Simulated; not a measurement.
# Simulated STM of Cr monolayer on Rh(100), started antiferromagnetic, part 3 of 3

Wanted: filled- and empty-state images of Cr monolayer on Rh(100), started antiferromagnetic.

Plane-wave DFT, PBE, built-in PAW (the session's first sound run).

So far, work function, upper face (eV): step 2 (relaxing the slab) 4.46.

## 3. Band densities for the images (continued)

Level of this step: plane-wave DFT, PBE, built-in PAW; Tersoff-Hamann images.

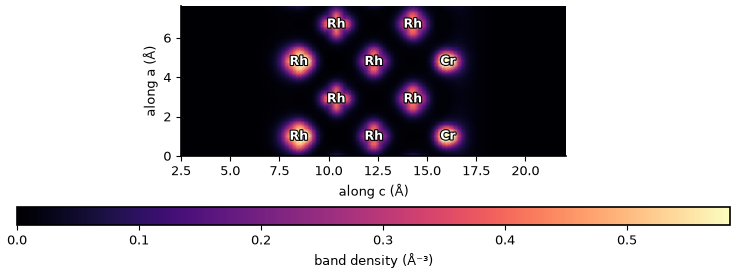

Band density in the ca plane at fractional y = 0.000, with atoms of Rh and Cr within 0.2 Å of it. The map starts off the cell's origin, so that atoms lie inside it. The far vacuum is left out of the map.

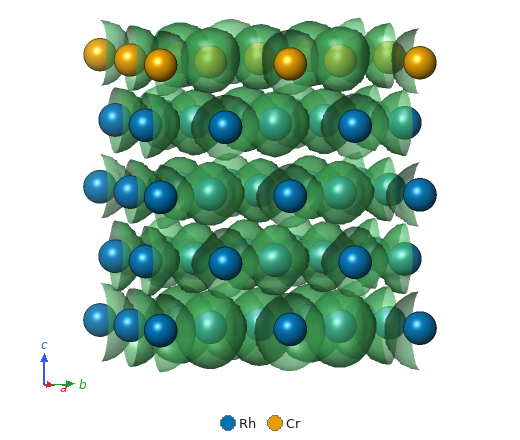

Surface of band density = 0.059 Å⁻³, which holds about 70 % of the integral of its size. 2×2×1 cells are drawn.

By hand: a state at energy E under a flat barrier decays with κ = 0.512 √(barrier in eV) Å⁻¹. For the window at +0.1 V the mean barrier is 4.50 − (+0.05) = 4.45 eV, so κ = 1.08 Å⁻¹ for states at the zone centre; the fit gives 1.07 Å⁻¹. The two agree.

Over the biases and setpoints the corrugation runs from 0.0025 to 0.086 Å.

## 4. A changed input

A run with a changed input: it repeats the earlier run that gave the images with kpoints.mp_grid.grid from [16, 16, 1] to [4, 4, 1]; its output block differs too.

File input.yaml:

```yaml
crystal:
  lattice:
    - [3.8, 0.0, 0.0]
    - [0.0, 3.8, 0.0]
    - [0.0, 0.0, 24.575915493]
  atoms:
    - { symbol: Rh, position: [0.0, 0.0, 0.3458670747] }
    - { symbol: Rh, position: [0.5, 0.5, 0.3458670747] }
    - { symbol: Rh, position: [0.0, 0.5, 0.4231785385] }
    - { symbol: Rh, position: [0.5, 0.0, 0.4231785385] }
    - { symbol: Rh, position: [0.0, 0.0, 0.5007754925] }
    - { symbol: Rh, position: [0.5, 0.5, 0.5007754933] }
    - { symbol: Rh, position: [0.0, 0.5, 0.581512366] }
    - { symbol: Rh, position: [0.5, 0.0, 0.581512366] }
    - { symbol: Cr, position: [0.0, 0.0, 0.6543285288], spin: 3.0 }
    - { symbol: Cr, position: [0.5, 0.5, 0.6543285429], spin: -3.0 }
magnetization:
  spin_polarized: true
kpoints:
  mp_grid: { grid: [4, 4, 1] }
hamiltonian:
  xc: pbe
scf:
  occupations: { method: fermi_dirac, width: 0.05 }
  convergence: { dr2_threshold: 1.0e-09 }
  n_extra_bands: 22
efield:
  axis: 3
  dipole_correction: true
  ramp_position: 0.97
  ramp_width: 0.06
output:
  band_densities: [{ e_range: [-0.5, 0] }, { e_range: [0, 0.5] }]
  write_potential: true
  write_density: true
  volumetric_format: npy
```

Launch:

```console
$ dft run input.yaml --threads 4 --pin off --max-ram 6144MiB --backend cpu --events-out ev --progress --plain --runs-dir out
```

Numbers of over 12 decimals in the logs are rounded to 6 here.

What it wrote:

```text
[...]
Crystal: 10 atoms, lattice volume = 354.876 Å³
Basis set: ecut = 420 eV, 6923 PW (Γ)
Bands: 104, of which v1, the nominal top of the filled ones, is band 82 counted from 1 (81 counted from 0)
Symmetry: 8 space group operations
k-points: 6 of 16
[...]
Starting moments: Σ|m| = 6 μB on 2 of 10 sites
[...]
SCF iter   1: F=—  HF=-57980.028403 eV  |F-HF|=—  |Δ(HF+E_count)|=         —  Δρ=4.01e-2 (↑4.01e-2 ↓4.01e-2)  dr2=3.08e1  dr2_m=5.74e-1  M=0.001 μB ∫|m|=4.576 μB  β_m=0.30  ethr=3.10e-3  p=-0.000 e·Å  D=-1.11e-6 V/Å  ΔV_dip=0.00 eV  dr2_dipole=4.09e-1  V_vac-E_F(+/−)=5.81/5.81 eV  ⟨swp⟩=7.6  Hψ=5265  notcnv=0  defer=12
[...]
SCF iter  16: F=-57974.058231 eV  HF=-57974.058231 eV  |F-HF|=5.09e-11  |Δ(HF+E_count)|=  6.18e-10  Δρ=1.43e-7 (↑1.37e-7 ↓1.43e-7)  dr2=2.75e-10  dr2_m=4.22e-11  M=-0.000 μB ∫|m|=6.768 μB  ethr=1.00e-12  p=0.053 e·Å  D=2.69e-2 V/Å  ΔV_dip=-0.66 eV  dr2_dipole=4.95e-11  V_vac-E_F(+/−)=4.48/5.14 eV  ⟨swp⟩=10.9  Hψ=4545  notcnv=0
SCF 1 converged in 16 iterations: F = -57974.058231 eV  dr2 = 2.75e-10
[...]
SCF converged after 16 iterations
Magnetization: -0.0000 μB (82.0000 up, 82.0000 down)
Absolute magnetization: 6.7623 μB (∫|ρ↑−ρ↓|, with the PAW one-centre terms)
[...]
Per-site moments (μB) at R_I (Å): [(-0.016979, 1.108390), (0.016972, 1.108390), (-3.57223603820582e-7, 1.108390), (-3.572236037204038e-7, 1.108390), (0.075808, 1.108390), (-0.075805, 1.108390), (3.294144144450586e-7, 1.076648), (3.2941441460892305e-7, 1.076648), (2.815119, 1.076648), (-2.815117, 1.076648)]
Free energy (F): -57974.058231 eV
[...]
Internal energy: -57973.956231 eV  (E = F + TS)
E sigma→0 (E₀):  -57974.007231 eV
Entropy (-TS):   -0.102000 eV (-10.200 meV/atom)
Fermi energy:    5.297408 eV
Dipole field:    D = 0.026928 V/Å  (p = 0.052810 e·Å, saw-weighted, corrected)
Work function:   Φ+ = 4.4793 eV   Φ− = 5.1410 eV
[...]
--- Band table (eV; the first three rows and the last of 12) ---
  k-point 0 ↑: bands = [... 78 lower, 5.5217, 5.5599, 5.5599, 5.7024, 5.8503, 5.9110, 5.9110, 6.2133, ... 18 higher]
  k-point 1 ↑: bands = [... 78 lower, 4.9144, 5.1379, 5.2151, 5.3396, 5.3966, 5.4205, 5.4660, 5.5362, ... 18 higher]
  k-point 2 ↑: bands = [... 78 lower, 4.3563, 4.4071, 4.5520, 4.6245, 4.7106, 5.0332, 5.2305, 5.4266, ... 18 higher]
  k-point 5 ↓: bands = [... 78 lower, 4.8728, 4.8728, 5.2692, 5.4517, 5.6555, 5.6555, 5.8562, 5.9431, ... 18 higher]
--- Band densities, each state counted as filled ---
  window                                       electrons  max residual (eV)  cut levels
  e_range: [-0.5, 0]                 3.625000 + 3.625000             2.2e-6           0
  e_range: [0, 0.5]                  4.000000 + 4.000000             3.9e-4           0
```

It took 7.5 s on 4 threads of AMD EPYC 9R45, shared host; peak memory 1.3 GiB; 28 s of CPU time.

| quantity | this run | earlier run | difference |
| --- | --- | --- | --- |
| work function, upper face (eV) | 4.479 | 4.496 | -0.017 |
| work function, lower face (eV) | 5.141 | 5.009 | 0.13 |
| dipole along the normal (e·Å) | 0.05281 | 0.04092 | 0.012 |
| decay constant at -0.5 V (Å⁻¹) | 1.137 | 1.126 | 0.011 |
| corrugation at -0.5 V, setpoint from 3 Å (Å) | 0.01531 | 0.01637 | -0.0011 |
| corrugation at -0.5 V, setpoint from 3 Å, polarised tip (Å) | 0.09673 | 0.09213 | 0.0046 |
| decay constant at +0.5 V (Å⁻¹) | 1.144 | 1.087 | 0.057 |
| corrugation at +0.5 V, setpoint from 3 Å (Å) | 0.02918 | 0.02081 | 0.0084 |

What moves beyond 0.01 in its unit (for the dipole 0.5 % and 5e-5 e·Å, for corrugations under 0.1 Å a tenth of their size): dipole along the normal (+0.0119 e·Å), work function, lower face (+0.132 eV), decay constant at +0.5 V (+0.0567 Å⁻¹), corrugation at +0.5 V, setpoint from 3 Å (+0.00837 Å) and work function, upper face (-0.0165 eV), among others.

The change shows in the results, which are not taken further.

## 5. Varying the input

An input spoilt on purpose, to show how the run answers: it repeats the earlier run that gave the images with efield.axis from 3 to 0, and scf.max_iter set to 75; its output block differs too.

Edit input.yaml of step 4 so:

```diff
@@ -19,3 +19,3 @@
 kpoints:
-  mp_grid: { grid: [4, 4, 1] }
+  mp_grid: { grid: [16, 16, 1] }
 hamiltonian:
@@ -26,4 +26,5 @@
   n_extra_bands: 22
+  max_iter: 75
 efield:
-  axis: 3
+  axis: 0
   dipole_correction: true
```

What it wrote:

```text
Error: invalid value for `efield.axis`: must be in [1, 3]; got 0
```

The job ended after 0.02 s (4 threads; peak memory 0.044 GiB).

The input was rejected at the start.

The program's message: “Error: invalid value for `efield.axis`: must be in [1, 3]; got 0”

The fault put into the input: an axis of 0, outside the range 1 to 3.

## 6. Results

```yaml
work_function: 4.50 eV
filled_states_sample_bias_minus_0p1_v_setpoint_the_mean_density_at_3_a: corrugation 0.086 Å, highest over Rh
filled_states_sample_bias_minus_0p1_v_setpoint_the_mean_density_at_5_a: corrugation 0.015 Å, highest over Rh
filled_states_sample_bias_minus_0p5_v_setpoint_the_mean_density_at_3_a: corrugation 0.016 Å, highest over Rh
filled_states_sample_bias_minus_0p5_v_setpoint_the_mean_density_at_5_a: corrugation 0.0066 Å, too flat to name a site
filled_states_sample_bias_minus_1_v_setpoint_the_mean_density_at_3_a: corrugation 0.0096 Å, too flat to name a site
filled_states_sample_bias_minus_1_v_setpoint_the_mean_density_at_5_a: corrugation 0.0067 Å, too flat to name a site
empty_states_sample_bias_plus_0p1_v_setpoint_the_mean_density_at_3_a: corrugation 0.016 Å, highest 1.3 Å off the nearest upper atom (Cr)
empty_states_sample_bias_plus_0p1_v_setpoint_the_mean_density_at_5_a: corrugation 0.0025 Å, too flat to name a site
empty_states_sample_bias_plus_0p5_v_setpoint_the_mean_density_at_3_a: corrugation 0.021 Å, highest 1.3 Å off the nearest upper atom (Cr)
empty_states_sample_bias_plus_0p5_v_setpoint_the_mean_density_at_5_a: corrugation 0.0027 Å, too flat to name a site
empty_states_sample_bias_plus_1_v_setpoint_the_mean_density_at_3_a: corrugation 0.082 Å, highest over Cr
empty_states_sample_bias_plus_1_v_setpoint_the_mean_density_at_5_a: corrugation 0.013 Å, highest over Cr
```

**Reading.** The bright spots lie over Rh in the filled states and over a site between the upper atoms or, by bias and height, over Cr in the empty states, with corrugations from 0.0025 to 0.086 Å. Between 3 and 5 Å the density falls as exp(−2κz) with κ from 1.07 to 1.15 Å⁻¹, so the current drops by a factor of 8.5 to 10.0 per ångström. A spin-polarised tip changes the corrugation; over all biases run the largest change is from 0.021 to 0.17 Å. Atoms of opposite moment, alike to a plain tip, then look different. Windows of 0.1 eV or less hold few states of the mesh, so their images are sensitive to sampling. The Tersoff-Hamann model takes an s-wave tip and leaves out forces between tip and sample. The in-plane cell was held at the value typed in, not relaxed. The magnetic order is the one reached from the typed start; other orders were not compared. Spin-orbit coupling is left out, which matters for the bands of elements this heavy.

[Logs are printed without paths, hosts, clocks, repeated set-up lines and the standing remarks that a program may print on its own settings, such as how far it seeks lower states.]

[Hosts, paths, dates, database ids (printed as entryN), source tags and the programs' standing remarks are cut or masked in the printed files.]
